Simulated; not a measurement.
## Geometry relaxation, with input and output: C4H12O2S2

C4H12O2S2, SMILES CS(C)=O.CS(C)=O, computed with RKS PBE-D4/def2-SVP.

The geometry comes from this level: GFN2-xTB. Figures and captions count atoms from 1; the log counts them from 0 in places.

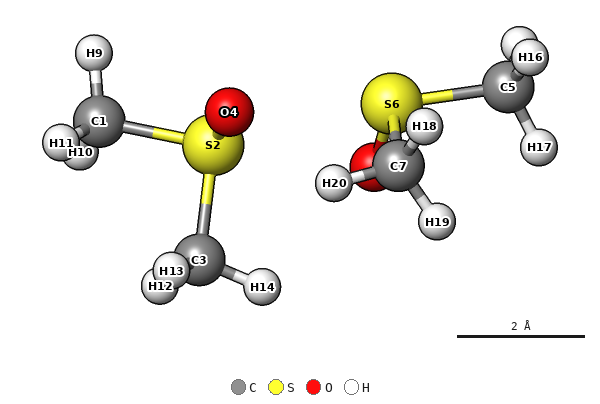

**Figure 1.** The starting structure (ball-and-stick view, seen at a tilt; atoms are numbered from 1 in the order of the input).

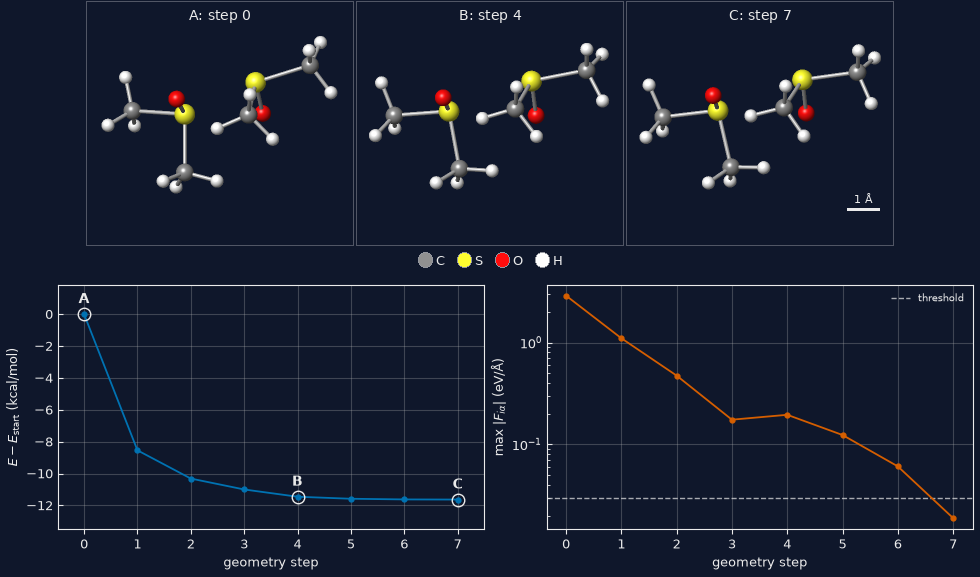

**Figure 2.** Frames of the relaxation (ball-and-stick view, seen at a tilt) above the curves, on which the letters mark them (the first geometry is step 0 here and step 1 in the log).

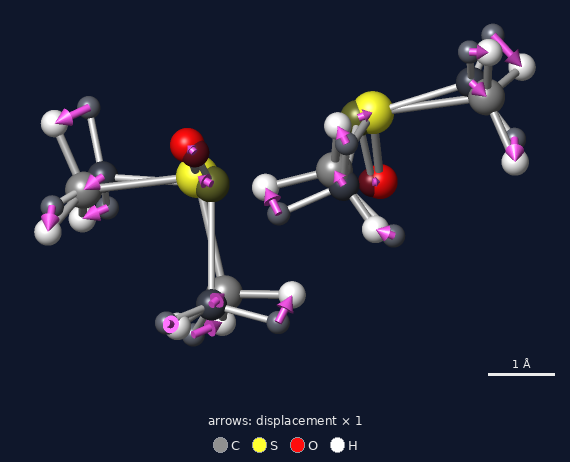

**Figure 3.** Start (faint) and end (solid) with the displacements as pink arrows, at true length (ball-and-stick view, seen at a tilt). The two geometries are laid on each other by the best rigid fit. H15 moves most after the best rigid fit: 0.66 Å. Largest moves by element: H 0.66 Å, C 0.37 Å, S 0.28 Å, O 0.16 Å. Among the contacts that change: S2–O4 1.477 → 1.532 Å, C1–H10 1.084 → 1.108 Å, C3–H13 1.087 → 1.108 Å, C1–S2 1.858 → 1.844 Å. Among the angles that change: C3–S2–O4 104.4° → 106.8°, S6–C5–H16 108.3° → 110.6°, S2–C1–H11 110.9° → 108.6°. After 7 geometry steps the energy has fallen by 11.6 kcal/mol. The largest force component goes from 2.9 to 0.019 eV/Å. (Atoms are counted from 1 in the order of the input.)

The input and output of the run follow.

Input file:
```yaml
crystal:
  periodic: [false, false, false]
  atoms:
    - { symbol: C, position_ang: [-2.8087, 1.47558, -1.07036] }
    - { symbol: S, position_ang: [-1.41301, 0.58709, -0.22427] }
    - { symbol: C, position_ang: [-1.38697, 1.66921, 1.26764] }
    - { symbol: O, position_ang: [-0.21516, 0.9889, -0.98885] }
    - { symbol: C, position_ang: [2.27557, -2.46971, 0.26016] }
    - { symbol: S, position_ang: [1.17568, -1.0289, -0.15061] }
    - { symbol: C, position_ang: [2.41312, 0.23945, 0.32466] }
    - { symbol: O, position_ang: [0.19563, -1.02209, 0.95642] }
    - { symbol: H, position_ang: [-2.94219, 0.99976, -2.03482] }
    - { symbol: H, position_ang: [-3.71023, 1.34792, -0.48177] }
    - { symbol: H, position_ang: [-2.57187, 2.52286, -1.2085] }
    - { symbol: H, position_ang: [-2.38837, 1.80773, 1.65189] }
    - { symbol: H, position_ang: [-0.93235, 2.61795, 0.99605] }
    - { symbol: H, position_ang: [-0.7799, 1.14792, 1.99654] }
    - { symbol: H, position_ang: [1.76, -3.37848, -0.03642] }
    - { symbol: H, position_ang: [3.19401, -2.36768, -0.30337] }
    - { symbol: H, position_ang: [2.46394, -2.48016, 1.32818] }
    - { symbol: H, position_ang: [3.27941, 0.15707, -0.32011] }
    - { symbol: H, position_ang: [2.67852, 0.1113, 1.3682] }
    - { symbol: H, position_ang: [1.93398, 1.19809, 0.16497] }
basis:
  gaussian: { orbitals: def2-SVP }
hamiltonian:
  xc: pbe
  dispersion: d4
relax:
  f_tol: 0.03
  max_steps: 200
```

Launched with:
```bash
dft run input.yaml --threads 8 --pin off --max-ram 22528MiB --backend cpu --events-out ev --progress --plain --runs-dir out
```

What the program printed:
```
The last accepted step is kept in [file] (removed where the run ends without a failure and the disk answers)
Engine: dft, aarch64-unknown-linux-gnu
Functional definition: PBE
  parameter kappa = 0.804
  parameter beta = 0.06672455060314922
  exchange = pbe_x(kappa = kappa, mu = beta*pi^2/3)
  correlation = pbe_c(beta = beta)
2024 factors; their error is unknown
mean field evaluation 1: about -30044.6074 eV, gradient 1.1e2 eV
mean field evaluation 2: about -29984.5620 eV, gradient 2.0e2 eV
mean field evaluation 4: about -30072.1779 eV, gradient 2.0e1 eV
mean field evaluation 8: about -30073.0404 eV, gradient 3.0e-1 eV
mean field evaluation 16: about -30072.9542 eV, gradient 2.2e-3 eV
mean field -30072.95419806 eV, -1105.1606825981 hartree, gradient 2.8e-5 eV, S^2 0.000000; 0 other end points of the search recorded, 0 dependent functions left out
the calculation of the forces begins
reference -30072.95424116 eV, -1105.1606841820 hartree; 42, 42 occupied and 138, 138 virtual orbitals, 2024 factors
relax step   1: F+E_penalty+E_count = -30073.48765244 eV  Δ(F+E_penalty+E_count) = +0.000e0 eV  max|allowed force component| = 2.890e0 eV/Å  Δτ_max = 0.0000 Å  (31 SCF iters, accepted)
these checks for a lower state are left out or cut short: starts, cluster_reference, orbital_swaps, neighbouring_geometries, increment
2024 factors; their error is unknown
mean field -30073.34626846 eV, -1105.1750909195 hartree, gradient 8.8e-6 eV, S^2 0.000000; 0 other end points of the search recorded, 0 dependent functions left out
the calculation of the forces begins
reference -30073.34631224 eV, -1105.1750925287 hartree; 42, 42 occupied and 138, 138 virtual orbitals, 2024 factors
relax step   2: F+E_penalty+E_count = -30073.85811510 eV  Δ(F+E_penalty+E_count) = -3.705e-1 eV  max|allowed force component| = 1.103e0 eV/Å  Δτ_max = 0.1924 Å  (32 SCF iters, accepted)
these checks for a lower state are left out or cut short: starts, cluster_reference, orbital_swaps, neighbouring_geometries, increment
2024 factors; their error is unknown
mean field evaluation 32: about -30073.4219 eV, gradient 1.4e-3 eV
mean field -30073.42190000 eV, -1105.1778703274 hartree, gradient 1.7e-5 eV, S^2 0.000000; 0 other end points of the search recorded, 0 dependent functions left out
the calculation of the forces begins
reference -30073.42194343 eV, -1105.1778719236 hartree; 42, 42 occupied and 138, 138 virtual orbitals, 2024 factors
relax step   3: F+E_penalty+E_count = -30073.93498057 eV  Δ(F+E_penalty+E_count) = -7.687e-2 eV  max|allowed force component| = 4.742e-1 eV/Å  Δτ_max = 0.1848 Å  (31 SCF iters, accepted)
these checks for a lower state are left out or cut short: starts, cluster_reference, orbital_swaps, neighbouring_geometries, increment
2024 factors; their error is unknown
mean field -30073.45221682 eV, -1105.1789844500 hartree, gradient 1.3e-5 eV, S^2 0.000000; 0 other end points of the search recorded, 0 dependent functions left out
the calculation of the forces begins
reference -30073.45226051 eV, -1105.1789860555 hartree; 42, 42 occupied and 138, 138 virtual orbitals, 2024 factors
relax step   4: F+E_penalty+E_count = -30073.96469697 eV  Δ(F+E_penalty+E_count) = -2.972e-2 eV  max|allowed force component| = 1.750e-1 eV/Å  Δτ_max = 0.1047 Å  (31 SCF iters, accepted)
these checks for a lower state are left out or cut short: starts, cluster_reference, orbital_swaps, neighbouring_geometries, increment
2024 factors; their error is unknown
mean field -30073.46967908 eV, -1105.1796261761 hartree, gradient 1.7e-5 eV, S^2 0.000000; 0 other end points of the search recorded, 0 dependent functions left out
the calculation of the forces begins
reference -30073.46972262 eV, -1105.1796277763 hartree; 42, 42 occupied and 138, 138 virtual orbitals, 2024 factors
relax step   5: F+E_penalty+E_count = -30073.98443762 eV  Δ(F+E_penalty+E_count) = -1.974e-2 eV  max|allowed force component| = 1.955e-1 eV/Å  Δτ_max = 0.1471 Å  (31 SCF iters, accepted)
these checks for a lower state are left out or cut short: starts, cluster_reference, orbital_swaps, neighbouring_geometries, increment
2024 factors; their error is unknown
mean field -30073.47544831 eV, -1105.1798381915 hartree, gradient 2.0e-5 eV, S^2 0.000000; 0 other end points of the search recorded, 0 dependent functions left out
the calculation of the forces begins
reference -30073.47549173 eV, -1105.1798397874 hartree; 42, 42 occupied and 138, 138 virtual orbitals, 2024 factors
relax step   6: F+E_penalty+E_count = -30073.98996665 eV  Δ(F+E_penalty+E_count) = -5.529e-3 eV  max|allowed force component| = 1.238e-1 eV/Å  Δτ_max = 0.0775 Å  (31 SCF iters, accepted)
these checks for a lower state are left out or cut short: starts, cluster_reference, orbital_swaps, neighbouring_geometries, increment
2024 factors; their error is unknown
mean field -30073.47721443 eV, -1105.1799030955 hartree, gradient 2.0e-5 eV, S^2 0.000000; 0 other end points of the search recorded, 0 dependent functions left out
the calculation of the forces begins
reference -30073.47725775 eV, -1105.1799046875 hartree; 42, 42 occupied and 138, 138 virtual orbitals, 2024 factors
relax step   7: F+E_penalty+E_count = -30073.99178812 eV  Δ(F+E_penalty+E_count) = -1.821e-3 eV  max|allowed force component| = 6.093e-2 eV/Å  Δτ_max = 0.0506 Å  (32 SCF iters, accepted)
these checks for a lower state are left out or cut short: starts, cluster_reference, orbital_swaps, neighbouring_geometries, increment
2024 factors; their error is unknown
mean field evaluation 64: about -30073.5698 eV, gradient 6.2e-3 eV
mean field -30073.47694155 eV, -1105.1798930671 hartree, gradient 2.2e-5 eV, S^2 0.000000; 0 other end points of the search recorded, 0 dependent functions left out
the calculation of the forces begins
reference -30073.47698488 eV, -1105.1798946593 hartree; 42, 42 occupied and 138, 138 virtual orbitals, 2024 factors
relax step   8: F+E_penalty+E_count = -30073.99214486 eV  Δ(F+E_penalty+E_count) = -3.567e-4 eV  max|allowed force component| = 1.894e-2 eV/Å  Δτ_max = 0.0225 Å  (32 SCF iters, accepted)
2024 factors; their error is unknown
mean field -30073.47694155 eV, -1105.1798930671 hartree, gradient 2.3e-5 eV, S^2 0.000000; 1 other end points of the search recorded, 0 dependent functions left out
the calculation of the forces begins
reference -30073.47698488 eV, -1105.1798946593 hartree; 42, 42 occupied and 138, 138 virtual orbitals, 2024 factors
Total energy: -30073.99218818 eV, -1105.1988280317 hartree
Atom 0 at    -2.820867     1.850899    -1.083811 Å, force    -0.003422     0.012180     0.010156 eV/Å
Atom 1 at    -1.606827     0.634510    -0.416401 Å, force    -0.001888    -0.018939     0.001059 eV/Å
Atom 2 at    -1.502390     1.349676     1.270671 Å, force    -0.003629     0.002222     0.008222 eV/Å
Atom 3 at    -0.298623     0.989874    -1.129825 Å, force    -0.001763     0.006758    -0.004909 eV/Å
Atom 4 at     2.461467    -2.478658     0.545225 Å, force     0.000950    -0.013778    -0.002742 eV/Å
Atom 5 at     1.261369    -1.236953    -0.099837 Å, force     0.013225     0.001750     0.005929 eV/Å
Atom 6 at     2.369891     0.216421     0.063696 Å, force    -0.007225     0.016670    -0.008497 eV/Å
Atom 7 at     0.215322    -1.123395     1.013501 Å, force    -0.000427    -0.006359     0.000533 eV/Å
Atom 8 at    -2.934244     1.612153    -2.158043 Å, force     0.000576    -0.000843     0.000387 eV/Å
Atom 9 at    -3.795954     1.753552    -0.565784 Å, force     0.009712    -0.000978    -0.001290 eV/Å
Atom 10 at    -2.399910     2.869087    -0.968765 Å, force    -0.001843    -0.003307    -0.002892 eV/Å
Atom 11 at    -2.482681     1.262678     1.779957 Å, force     0.003932     0.001866    -0.003361 eV/Å
Atom 12 at    -1.180676     2.405879     1.181948 Å, force     0.001266     0.002027    -0.002140 eV/Å
Atom 13 at    -0.738774     0.727458     1.774214 Å, force    -0.008157     0.004312    -0.007277 eV/Å
Atom 14 at     1.909649    -3.435648     0.601927 Å, force     0.002546    -0.007635     0.001185 eV/Å
Atom 15 at     3.327764    -2.576798    -0.139122 Å, force    -0.006284     0.003186     0.003095 eV/Å
Atom 16 at     2.778569    -2.168751     1.560197 Å, force    -0.001143     0.000458     0.000263 eV/Å
Atom 17 at     3.241558     0.105392    -0.611190 Å, force    -0.001720     0.001519     0.000635 eV/Å
Atom 18 at     2.681832     0.299284     1.123330 Å, force    -0.002812    -0.003197     0.001210 eV/Å
Atom 19 at     1.734634     1.067151    -0.246257 Å, force     0.008107     0.002090     0.000436 eV/Å
Dipole moment:     0.048655     0.088811     0.075317 e Å
```

Trajectory as extended XYZ (Å, eV, eV/Å), 5 of the 8 frames kept, from step=1 to step=8:
```
20
Properties=species:S:1:pos:R:3:forces:R:3 step=1 energy=-30073.48765
C    -2.8087    1.4756   -1.0704    0.4591  -0.3502   0.4014
S    -1.4130    0.5871   -0.2243   -2.8899  -0.0706   1.2360
C    -1.3870    1.6692    1.2676   -0.1552  -0.5426  -0.3251
O    -0.2152    0.9889   -0.9889    2.4166   0.7411  -1.6941
C     2.2756   -2.4697    0.2602   -0.3932   0.4987  -0.2958
S     1.1757   -1.0289   -0.1506    2.3821  -0.4488  -1.5314
C     2.4131    0.2394    0.3247   -0.2592  -0.2477  -0.4429
O     0.1956   -1.0221    0.9564   -1.9951  -0.1088   2.1851
H    -2.9422    0.9998   -2.0348   -0.0101  -0.3769  -0.7089
H    -3.7102    1.3479   -0.4818   -0.7024  -0.0680   0.4385
H    -2.5719    2.5229   -1.2085    0.2544   0.8380  -0.0570
H    -2.3884    1.8077    1.6519   -0.8230   0.1234   0.3593
H    -0.9324    2.6179    0.9960    0.2622   0.5792  -0.3535
H    -0.7799    1.1479    1.9965    0.5192  -0.4065   0.4905
H     1.7600   -3.3785   -0.0364   -0.3996  -0.5480  -0.1784
H     3.1940   -2.3677   -0.3034    0.7797  -0.0260  -0.4408
H     2.4639   -2.4802    1.3282    0.1130   0.0779   0.7759
H     3.2794    0.1571   -0.3201    0.7358  -0.0293  -0.4720
H     2.6785    0.1113    1.3682    0.1316  -0.2352   0.7528
H     1.9340    1.1981    0.1650   -0.4258   0.6003  -0.1395
20
Properties=species:S:1:pos:R:3:forces:R:3 step=3 energy=-30073.93498
C    -2.8865    1.6650   -1.0954    0.0679   0.0081  -0.1212
S    -1.5432    0.6358   -0.3327   -0.4742   0.1243   0.2307
C    -1.4870    1.5560    1.2696    0.1154  -0.0244   0.1292
O    -0.2805    1.0431   -1.0840    0.2855   0.0643  -0.1022
C     2.3976   -2.5260    0.3754   -0.0430  -0.1226   0.0531
S     1.2582   -1.1364   -0.0821    0.4362  -0.0548  -0.2436
C     2.4699    0.2164    0.2297   -0.0917   0.1213   0.0297
O     0.2566   -1.0664    1.0652   -0.1975   0.0226   0.2292
H    -2.9809    1.2871   -2.1391   -0.0109   0.1398   0.2080
H    -3.8403    1.5094   -0.5436    0.1223   0.0472  -0.0893
H    -2.5782    2.7380   -1.1017   -0.0715  -0.2777   0.0105
H    -2.4845    1.5942    1.7723    0.2742  -0.0623  -0.1772
H    -1.1133    2.5752    1.0141   -0.0919  -0.1920   0.1135
H    -0.7451    0.9945    1.8857   -0.2120   0.1619  -0.1842
H     1.8049   -3.4602    0.2292    0.2010   0.2217   0.0871
H     3.2948   -2.5303   -0.2892   -0.2231  -0.0092   0.1692
H     2.6744   -2.4099    1.4508   -0.0417  -0.0438  -0.2741
H     3.3470    0.1429   -0.4488   -0.1158  -0.0255   0.0595
H     2.7672    0.1550    1.3000   -0.0273   0.0294  -0.1540
H     1.8899    1.1405    0.0203    0.0982  -0.1283   0.0262
20
Properties=species:S:1:pos:R:3:forces:R:3 step=5 energy=-30073.98444
C    -2.8406    1.7762   -1.0975    0.0505  -0.0357  -0.0300
S    -1.5718    0.6359   -0.3830    0.0810   0.1955   0.0442
C    -1.5097    1.4202    1.2820   -0.0077   0.0257  -0.0883
O    -0.2656    1.0423   -1.0793   -0.1153  -0.0699   0.0009
C     2.4262   -2.5034    0.4849   -0.0739  -0.0112   0.0406
S     1.2537   -1.1916   -0.0849    0.0467   0.0436   0.1688
C     2.4176    0.2200    0.1073   -0.0284  -0.0229   0.0101
O     0.2466   -1.0645    1.0660    0.0331  -0.0506  -0.1029
H    -2.9320    1.5011   -2.1663    0.0149   0.0103   0.0305
H    -3.8131    1.6338   -0.5865   -0.0089   0.0087   0.0129
H    -2.4817    2.8212   -1.0086    0.0049  -0.0363   0.0114
H    -2.4981    1.3720    1.7782   -0.0284  -0.0108   0.0007
H    -1.1720    2.4677    1.1392   -0.0292  -0.0664   0.0128
H    -0.7604    0.8212    1.8295    0.0349  -0.0184   0.0066
H     1.8597   -3.4566    0.4739    0.0254   0.0786   0.0087
H     3.2904   -2.5686   -0.2043    0.0255  -0.0080  -0.0066
H     2.7460   -2.2692    1.5215   -0.0208   0.0072  -0.0724
H     3.2796    0.1088   -0.5792    0.0095  -0.0114  -0.0006
H     2.7372    0.2547    1.1690   -0.0105  -0.0050  -0.0551
H     1.8092    1.1025   -0.1664   -0.0031  -0.0229   0.0078
20
Properties=species:S:1:pos:R:3:forces:R:3 step=6 energy=-30073.98997
C    -2.8304    1.8151   -1.0933    0.0296   0.0108   0.0151
S    -1.5901    0.6407   -0.3960    0.1138   0.0176  -0.0484
C    -1.5125    1.3824    1.2825   -0.0131   0.0502  -0.0682
O    -0.2786    1.0241   -1.0959   -0.1238  -0.0304   0.0337
C     2.4429   -2.4930    0.5186   -0.0338  -0.0003   0.0449
S     1.2621   -1.2142   -0.0944   -0.0729   0.0253   0.1097
C     2.3997    0.2174    0.0774   -0.0172  -0.0220   0.0129
O     0.2321   -1.0865    1.0366    0.0814  -0.0394  -0.0936
H    -2.9265    1.5620   -2.1663    0.0176  -0.0044   0.0121
H    -3.8069    1.6900   -0.5853   -0.0121   0.0073   0.0128
H    -2.4437    2.8476   -0.9843   -0.0058  -0.0074  -0.0029
H    -2.4961    1.3077    1.7854   -0.0196  -0.0061   0.0021
H    -1.1891    2.4364    1.1679   -0.0070  -0.0216   0.0234
H    -0.7519    0.7733    1.8031    0.0249  -0.0143   0.0121
H     1.8825   -3.4481    0.5475    0.0092   0.0496   0.0004
H     3.3064   -2.5796   -0.1693    0.0263  -0.0053  -0.0068
H     2.7630   -2.2147    1.5433   -0.0081  -0.0089  -0.0437
H     3.2657    0.1028   -0.6033    0.0116  -0.0059  -0.0031
H     2.7152    0.2775    1.1380    0.0024   0.0072  -0.0178
H     1.7775    1.0830   -0.2166   -0.0036  -0.0021   0.0054
20
Properties=species:S:1:pos:R:3:forces:R:3 step=8 energy=-30073.99215
C    -2.8209    1.8509   -1.0838   -0.0034   0.0122   0.0102
S    -1.6068    0.6345   -0.4164   -0.0019  -0.0189   0.0011
C    -1.5024    1.3497    1.2707   -0.0036   0.0022   0.0082
O    -0.2986    0.9899   -1.1298   -0.0018   0.0068  -0.0049
C     2.4615   -2.4787    0.5452    0.0009  -0.0138  -0.0027
S     1.2614   -1.2370   -0.0998    0.0132   0.0018   0.0059
C     2.3699    0.2164    0.0637   -0.0072   0.0167  -0.0085
O     0.2153   -1.1234    1.0135   -0.0004  -0.0064   0.0005
H    -2.9342    1.6122   -2.1580    0.0006  -0.0008   0.0004
H    -3.7960    1.7536   -0.5658    0.0097  -0.0010  -0.0013
H    -2.3999    2.8691   -0.9688   -0.0018  -0.0033  -0.0029
H    -2.4827    1.2627    1.7800    0.0039   0.0019  -0.0034
H    -1.1807    2.4059    1.1819    0.0013   0.0020  -0.0021
H    -0.7388    0.7275    1.7742   -0.0082   0.0043  -0.0073
H     1.9096   -3.4356    0.6019    0.0025  -0.0076   0.0012
H     3.3278   -2.5768   -0.1391   -0.0063   0.0032   0.0031
H     2.7786   -2.1688    1.5602   -0.0011   0.0005   0.0003
H     3.2416    0.1054   -0.6112   -0.0017   0.0015   0.0006
H     2.6818    0.2993    1.1233   -0.0028  -0.0032   0.0012
H     1.7346    1.0672   -0.2463    0.0081   0.0021   0.0004
```

Key numbers:

| quantity | value |
| --- | --- |
| outcome | converged |
| total energy | −30073.9922 eV |
| mean-field energy | −30073.4770 eV |
| SCF solution under orbital rotations | stable |
| largest force (length of the vector) at the end | 0.020 eV/Å |
| hardware | 8 threads of Arm Neoverse V2, 24 GiB of memory available, shared host |
| wall time | 15 s (CPU time 1.8 min) |
| peak memory | 0.3 GiB |
